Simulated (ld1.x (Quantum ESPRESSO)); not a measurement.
# Copper: generating and testing a PAW potential, part 2 of 2

Do these settings give a usable potential? It is generated, then checked for transferability, scattering, ghosts and hardness.

ld1.x (Quantum ESPRESSO) 7.5; LDA (PW92), scalar-relativistic. The steps go on from the part before.

### Step 3. Configuration tests

Cu.test.in

```
 &input
   title='Cu', zed=29., rel=1, dft='PW', iswitch=2,
   config='[Ar] 3d10 4s1 4p0'
 /
 &test
   file_pseudo='Cu.UPF', nconf=10,
   configts(1)='3s2 3p6 3d10 4s1 4p0',
   configts(2)='3s2 3p6 3d10 4s0 4p0',
   configts(3)='3s2 3p6 3d9 4s0 4p0',
   configts(4)='3s2 3p6 3d8 4s0 4p0',
   configts(5)='3s2 3p6 3d7 4s0 4p0',
   configts(6)='3s2 3p5 3d10 4s1 4p0',
   configts(7)='3s2 3p6 3d10 4s0 4p1',
   configts(8)='3s1 3p6 3d10 4s1 4p0',
   configts(9)='3s2 3p6 3d10 4s1 4p0', lsdts(9)=1,
   configts(10)='3s2 3p6 3d9 4s0 4p0', lsdts(10)=1
 /
```

Command:

```console
$ ld1.x < Cu.test.in > Cu.test.out
```

Cu.test.out, the pseudopotential blocks, each with the warnings that came before it:

```text
     ---------------------- Testing the pseudopotential ----------------------

     Cu
     scalar relativistic calculation

     atomic number is 29.00   valence charge is 19.00
     dft =SLA  PW   NOGX NOGC   lsd =0 sic =0 latt =0  beta=0.20 tr2=1.0E-14
     mesh =1199 r(mesh) = 100.25372 xmin = -7.00 dx = 0.01250

     n l     nl             e AE (Ry)        e PS (Ry)    De AE-PS (Ry)
     1 0     3S   1( 2.00)       -8.38986       -8.38989        0.00003
     2 1     3P   1( 6.00)       -5.29423       -5.29427        0.00004
     3 2     3D   1(10.00)       -0.39130       -0.39135        0.00004
     2 0     4S   1( 1.00)       -0.35707       -0.35708        0.00001
     3 1     4P   1( 0.00)       -0.05745       -0.05747        0.00003

     eps = 7.6E-15  iter =  9

     Etot =   -3304.526658 Ry,   -1652.263329 Ha,  -44960.375630 eV
     Etotps =  -481.384433 Ry,    -240.692216 Ha,   -6549.568868 eV

     Ekin =     439.484343 Ry,     219.742172 Ha,    5979.489105 eV
     Encl =   -1144.303119 Ry,    -572.151559 Ha,  -15569.037075 eV
     Ehrt =     353.237821 Ry,     176.618911 Ha,    4806.045397 eV
     Ecxc =    -129.803479 Ry,     -64.901739 Ha,   -1766.066295 eV
     (Ecc =      -0.027982 Ry,      -0.013991 Ha,      -0.380712 eV)

     ---------------------- End of pseudopotential test ----------------------

     ---------------------- Testing the pseudopotential ----------------------

     Cu
     [...]
     n l     nl             e AE (Ry)        e PS (Ry)    De AE-PS (Ry)
     1 0     3S   1( 2.00)       -9.02830       -9.02841        0.00011
     2 1     3P   1( 6.00)       -5.93485       -5.93503        0.00017
     3 2     3D   1(10.00)       -1.02948       -1.03003        0.00055
     2 0     4S   1( 0.00)       -0.89312       -0.89331        0.00019
     3 1     4P   1( 0.00)       -0.48709       -0.48713        0.00004

     eps = 2.6E-15  iter = 18

     Etot =   -3303.907250 Ry,   -1651.953625 Ha,  -44951.948146 eV
     Etotps =  -480.764897 Ry,    -240.382449 Ha,   -6541.139658 eV
     dEtot_ae =       0.619409 Ry
     dEtot_ps =       0.619535 Ry,   Delta E=      -0.000127 Ry

     [...]
     ---------------------- End of pseudopotential test ----------------------

     ---------------------- Testing the pseudopotential ----------------------

     Cu
     [...]
     n l     nl             e AE (Ry)        e PS (Ry)    De AE-PS (Ry)
     1 0     3S   1( 2.00)      -10.27484      -10.26716       -0.00768  !
     2 1     3P   1( 6.00)       -7.17158       -7.16482       -0.00676  !
     3 2     3D   1( 9.00)       -2.20390       -2.19580       -0.00811  !
     2 0     4S   1( 0.00)       -1.65698       -1.65694       -0.00005
     3 1     4P   1( 0.00)       -1.13058       -1.13383        0.00325

     eps = 1.2E-15  iter = 15

     Etot =   -3302.313118 Ry,   -1651.156559 Ha,  -44930.258882 eV
     Etotps =  -479.173298 Ry,    -239.586649 Ha,   -6519.484840 eV
     dEtot_ae =       2.213540 Ry
     dEtot_ps =       2.211135 Ry,   Delta E=       0.002405 Ry

     [...]
     ---------------------- End of pseudopotential test ----------------------

     BEWARE! Errors in PS-KS equations
     Warning: n=1, l=0 expected 0 nodes, found 1
     Warning: n=2, l=0 expected 1 nodes, found 3
     Warning: n=2, l=1 expected 0 nodes, found 1
     ---------------------- Testing the pseudopotential ----------------------

     Cu
     [...]
     n l     nl             e AE (Ry)        e PS (Ry)    De AE-PS (Ry)
     1 0     3S   1( 2.00)      -11.77179      -12.22546        0.45367  !
     2 1     3P   1( 6.00)       -8.65320       -8.65320        0.00000
     3 2     3D   1( 8.00)       -3.61999       -3.61999        0.00000
     2 0     4S   1( 0.00)       -2.54454       -2.54454        0.00000
     3 1     4P   1( 0.00)       -1.91174       -1.91174        0.00000

     eps = 6.6E-18  iter =  4

     Etot =   -3299.419527 Ry,   -1649.709763 Ha,  -44890.889567 eV
     Etotps =  -190.853849 Ry,     -95.426924 Ha,   -2596.698898 eV
     dEtot_ae =       5.107131 Ry
     dEtot_ps =     290.530584 Ry,   Delta E=    -285.423453 Ry

     [...]
     ---------------------- End of pseudopotential test ----------------------

     BEWARE! Errors in PS-KS equations
     ---------------------- Testing the pseudopotential ----------------------

     Cu
     [...]
     n l     nl             e AE (Ry)        e PS (Ry)    De AE-PS (Ry)
     1 0     3S   1( 2.00)      -13.46679      -14.13322        0.66642  !
     2 1     3P   1( 6.00)      -10.32914      -10.32914        0.00000
     3 2     3D   1( 7.00)       -5.23728       -5.23728        0.00000
     2 0     4S   1( 0.00)       -3.53685       -3.53685        0.00000
     3 1     4P   1( 0.00)       -2.80894       -2.80894        0.00000

     eps = 5.6E-16  iter =  4

     Etot =   -3295.006787 Ry,   -1647.503393 Ha,  -44830.851177 eV
     Etotps =  -212.426018 Ry,    -106.213009 Ha,   -2890.203217 eV
     dEtot_ae =       9.519872 Ry
     dEtot_ps =     268.958415 Ry,   Delta E=    -259.438543 Ry

     [...]
     ---------------------- End of pseudopotential test ----------------------

     ---------------------- Testing the pseudopotential ----------------------

     Cu
     [...]
     n l     nl             e AE (Ry)        e PS (Ry)    De AE-PS (Ry)
     1 0     3S   1( 2.00)       -9.55449       -9.55099       -0.00350
     2 1     3P   1( 5.00)       -6.44917       -6.44633       -0.00285
     3 2     3D   1(10.00)       -1.47073       -1.46576       -0.00497
     2 0     4S   1( 1.00)       -1.03094       -1.03077       -0.00017
     3 1     4P   1( 0.00)       -0.58355       -0.58484        0.00129

     eps = 5.7E-15  iter = 23

     Etot =   -3298.685955 Ry,   -1649.342978 Ha,  -44880.908818 eV
     Etotps =  -475.542222 Ry,    -237.771111 Ha,   -6470.081542 eV
     dEtot_ae =       5.840703 Ry
     dEtot_ps =       5.842211 Ry,   Delta E=      -0.001508 Ry

     [...]
     ---------------------- End of pseudopotential test ----------------------

     ---------------------- Testing the pseudopotential ----------------------

     Cu
     [...]
     n l     nl             e AE (Ry)        e PS (Ry)    De AE-PS (Ry)
     1 0     3S   1( 2.00)       -8.54424       -8.54413       -0.00011
     2 1     3P   1( 6.00)       -5.44964       -5.44958       -0.00006
     3 2     3D   1(10.00)       -0.54434       -0.54444        0.00010
     2 0     4S   1( 0.00)       -0.46407       -0.46416        0.00009
     3 1     4P   1( 1.00)       -0.13615       -0.13617        0.00002

     eps = 6.2E-15  iter = 12

     Etot =   -3304.213952 Ry,   -1652.106976 Ha,  -44956.121042 eV
     Etotps =  -481.071656 Ry,    -240.535828 Ha,   -6545.313316 eV
     dEtot_ae =       0.312706 Ry
     dEtot_ps =       0.312777 Ry,   Delta E=      -0.000071 Ry

     [...]
     ---------------------- End of pseudopotential test ----------------------

     ---------------------- Testing the pseudopotential ----------------------

     Cu
     [...]
     n l     nl             e AE (Ry)        e PS (Ry)    De AE-PS (Ry)
     1 0     3S   1( 1.00)       -9.56811       -9.56281       -0.00531  !
     2 1     3P   1( 6.00)       -6.46128       -6.45680       -0.00448
     3 2     3D   1(10.00)       -1.48158       -1.47480       -0.00678  !
     2 0     4S   1( 1.00)       -1.03022       -1.02998       -0.00024
     3 1     4P   1( 0.00)       -0.58288       -0.58446        0.00158

     eps = 4.7E-15  iter = 24

     Etot =   -3295.579717 Ry,   -1647.789858 Ha,  -44838.646287 eV
     Etotps =  -472.436876 Ry,    -236.218438 Ha,   -6427.831154 eV
     dEtot_ae =       8.946942 Ry
     dEtot_ps =       8.947557 Ry,   Delta E=      -0.000615 Ry

     [...]
     ---------------------- End of pseudopotential test ----------------------

     ---------------------- Testing the pseudopotential ----------------------

     Cu
     [...]
     n l     nl             e AE (Ry)        e PS (Ry)    De AE-PS (Ry)
     1 0     3S   1( 1.00)       -8.38405       -8.38407        0.00002
     2 1     3P   1( 3.00)       -5.28906       -5.28909        0.00003
     3 2     3D   1( 5.00)       -0.39214       -0.39220        0.00006
     2 0     4S   1( 1.00)       -0.38067       -0.38070        0.00002
     3 1     4P   1( 0.00)       -0.07233       -0.07236        0.00003
     1 0     3S   2( 1.00)       -8.38603       -8.38607        0.00004
     2 1     3P   2( 3.00)       -5.28980       -5.28985        0.00005
     3 2     3D   2( 5.00)       -0.38084       -0.38088        0.00004
     2 0     4S   2( 0.00)       -0.32150       -0.32151        0.00001
     3 1     4P   2( 0.00)       -0.03463       -0.03469        0.00006

     eps = 7.2E-16  iter = 15

     Etot =   -3304.541259 Ry,   -1652.270630 Ha,  -44960.574283 eV
     Etotps =  -481.399039 Ry,    -240.699520 Ha,   -6549.767596 eV
     dEtot_ae =      -0.014601 Ry
     dEtot_ps =      -0.014606 Ry,   Delta E=       0.000005 Ry

     [...]
     ---------------------- End of pseudopotential test ----------------------

     ---------------------- Testing the pseudopotential ----------------------

     Cu
     [...]
     n l     nl             e AE (Ry)        e PS (Ry)    De AE-PS (Ry)
     1 0     3S   1( 1.00)      -10.31395      -10.30621       -0.00775  !
     2 1     3P   1( 3.00)       -7.20971       -7.20295       -0.00676  !
     3 2     3D   1( 5.00)       -2.23878       -2.23063       -0.00815  !
     2 0     4S   1( 0.00)       -1.66664       -1.66656       -0.00007
     3 1     4P   1( 0.00)       -1.13698       -1.14056        0.00358
     1 0     3S   2( 1.00)      -10.23130      -10.22367       -0.00762  !
     2 1     3P   2( 3.00)       -7.12917       -7.12240       -0.00677  !
     3 2     3D   2( 4.00)       -2.16534       -2.15724       -0.00811  !
     2 0     4S   2( 0.00)       -1.64639       -1.64638       -0.00001
     3 1     4P   2( 0.00)       -1.12356       -1.12649        0.00293

     eps = 9.3E-15  iter = 21

     Etot =   -3302.331479 Ry,   -1651.165739 Ha,  -44930.508689 eV
     Etotps =  -479.191645 Ry,    -239.595822 Ha,   -6519.734464 eV
     dEtot_ae =       2.195180 Ry
     dEtot_ps =       2.192788 Ry,   Delta E=       0.002391 Ry

     [...]
     ---------------------- End of pseudopotential test ----------------------
```

2 tests gave no usable energy difference (3s2 3p6 3d8 4s0 4p0; 3s2 3p6 3d7 4s0 4p0).

Excitation and ionisation energies from 3s2 3p6 3d10 4s1 4p0, with the error of the potential. Spin-polarised rows fill open shells by Hund's rule and count from the unpolarised reference.

| valence configuration | charge | ΔE all-electron (eV) | error AE − PS (meV) |
| --- | --- | --- | --- |
| 3s2 3p6 3d10 4s0 4p0 | +1 | 8.427 | -1.7 |
| 3s2 3p6 3d9 4s0 4p0 | +2 | 30.117 | +33 |
| 3s2 3p5 3d10 4s1 4p0 | +1 | 79.467 | -21 |
| 3s2 3p6 3d10 4s0 4p1 | 0 | 4.255 | -1.0 |
| 3s1 3p6 3d10 4s1 4p0 | +1 | 121.729 | -8.4 |
| 3s2 3p6 3d10 4s1 4p0 (spin-polarised) | 0 | -0.199 | +0.1 |
| 3s2 3p6 3d9 4s0 4p0 (spin-polarised) | +2 | 29.867 | +33 |

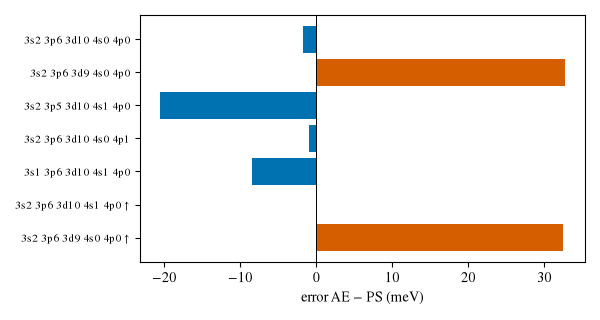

Error of the potential in each test configuration; ↑ marks spin-polarised tests.

### Step 4. Does it scatter like the atom?

Taken from the files of the generation run. The phase is arctan(r·u′/u) with u = r·R, unwrapped, with energies in Ry. A pole is an energy at which the radial function vanishes at the test radius. The pseudo phase is shifted by a multiple of π to meet the all-electron one at the reference energy. Levels narrower than the energy grid can be missing from the poles. The last column is the largest difference on the grid between −1 and +1 Ry.

| channel | radius (bohr) | reference (Ry) | poles AE | poles PS | window around the reference with phases within 0.05 rad (Ry) | largest difference near zero (rad) |
| --- | --- | --- | --- | --- | --- | --- |
| s | 1.85 | -0.36 | -8.33 | -8.33 | the whole range | 0.000 |
| p | 1.85 | -0.06 | -5.18 | -5.18 | the whole range | 0.002 |
| d | 1.85 | -0.39 | 0.05 | 0.05 | below 3.2 | 0.004 |

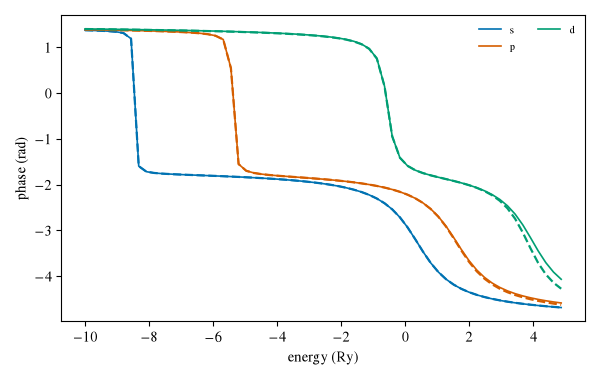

All-electron (solid) and pseudo (dashed) phases against energy.

### Step 5. Plane-wave convergence, by spherical Bessel functions

A separate test, outside the generator: the pseudo-atom's Hamiltonian at the reference potential is diagonalised in spherical Bessel functions j_l(qr) that vanish at 20 bohr, with q² up to the cutoff.

All-electron valence levels (Ry): 3s -8.3899, 4s -0.3571, 3p -5.2942, 4p -0.0575, 3d -0.3913. The lowest levels of each channel (Ry) by cutoff; the last column sums, over occupied levels, occupation times the distance from the level at 400 Ry. A positive value at high cutoff is not a bound level.

```csv
cutoff (Ry),s #1,s #2,p #1,p #2,d #1,f #1,Σ f·Δε (mRy)
8,-6.6708,-0.2261,-3.0166,-0.0090,0.0578,0.1137,21725.9
12,-7.5774,-0.2774,-4.1551,-0.0216,-0.1581,0.1137,10872.0
18,-8.1248,-0.3171,-4.9001,-0.0321,-0.3332,0.1137,3516.6
25,-8.2965,-0.3338,-5.1799,-0.0380,-0.3765,0.1137,1045.0
35,-8.3755,-0.3461,-5.2749,-0.0424,-0.3903,0.1137,166.6
50,-8.3892,-0.3536,-5.2929,-0.0481,-0.3910,0.1137,16.0
60,-8.3894,-0.3557,-5.2932,-0.0526,-0.3912,0.1137,9.4
80,-8.3897,-0.3570,-5.2940,-0.0572,-0.3913,0.1137,2.7
100,-8.3899,-0.3570,-5.2942,-0.0573,-0.3913,0.1137,0.8
120,-8.3899,-0.3571,-5.2942,-0.0574,-0.3913,0.1137,0.6
400,-8.3899,-0.3571,-5.2942,-0.0574,-0.3913,0.1137,0.0
```

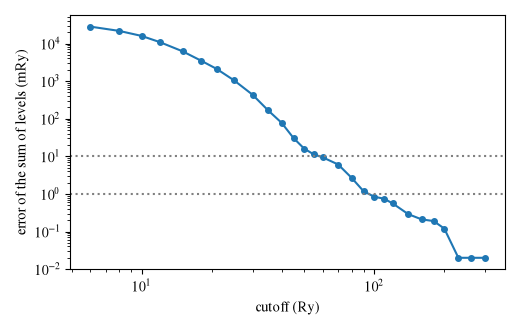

Occupation-weighted error of the valence levels against the cutoff; the dotted lines mark 10 and 1 mRy.

The sum stays within 10 mRy from 60 Ry and within 1 mRy from 100 Ry. The sum leaves out empty levels, which can need more. Ghost test: no level below the all-electron spectrum of its channel (s, p, d, f tested).

### Step 6. Results

This closing draws on all 2 parts.

| quantity | value |
| --- | --- |
| cutoffs for 10 and 1 mRy, occupied levels | 60 Ry and 100 Ry |
| bound ghosts | none found |
| largest test error (AE − PS), unpolarised tests | +33 meV, for 3s2 3p6 3d9 4s0 4p0 (2 tests unsolved) |
| largest phase difference near zero energy, channels read | 0.004 rad |
| lowest eigenvalue of the overlap (Bessel basis) | 0.009 (s) |

The overlap operator is nearly singular (0.009). The worst unpolarised test, 3s2 3p6 3d9 4s0 4p0, is off by 33 meV on 30.1 eV; by total energies transferability rates as fair where solved. Of the tests 2 gave no usable energy difference, which is a warning in itself. By its cutoff, 60 Ry for the looser tolerance, it is of middling hardness. It is free of bound ghosts as far as tested. Near zero energy the phases of the channels with partial waves agree within 0.004 rad. All of this concerns the isolated atom, not yet a solid.

Run time: the calculation behind this took 2.4 s of wall time on one thread of Arm Neoverse V1. The machine was shared with other jobs.
